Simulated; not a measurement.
# Sr on Pt(111): the work function

The potential energy of an electron, averaged over planes parallel to the surface, for a clean slab of Pt(111) and one with Sr on its upper face (LDA). Zero is each slab's Fermi level.

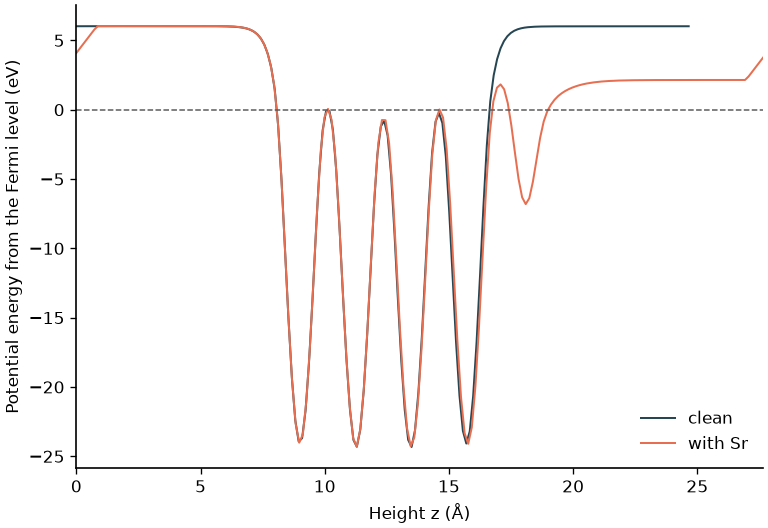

There is one Sr atom to 26.6 Å² of surface. Sr lowers the work function of the covered face from 6.02 to 2.14 eV; the bare lower face of the same slab stays at 6.03 eV. A drop means that the layer carries a dipole with its positive end outwards, of 0.57 e Å for each adsorbate. The slopes at the cell's edges are the counter-step of the dipole correction.

Values given without a source come from calculations.

Wall times of the underlying runs (LDA, cutoff 420 eV), all on 4 threads of Arm Neoverse V1, shared host:

| run | formula | atoms | k-mesh | wall time |
| --- | --- | --- | --- | --- |
| relaxation of atoms | Pt | 4 | 12×12×1 | 15 s |
| relaxation of atoms and DOS | SrPt16 | 17 | 6×6×1 | 5 min |
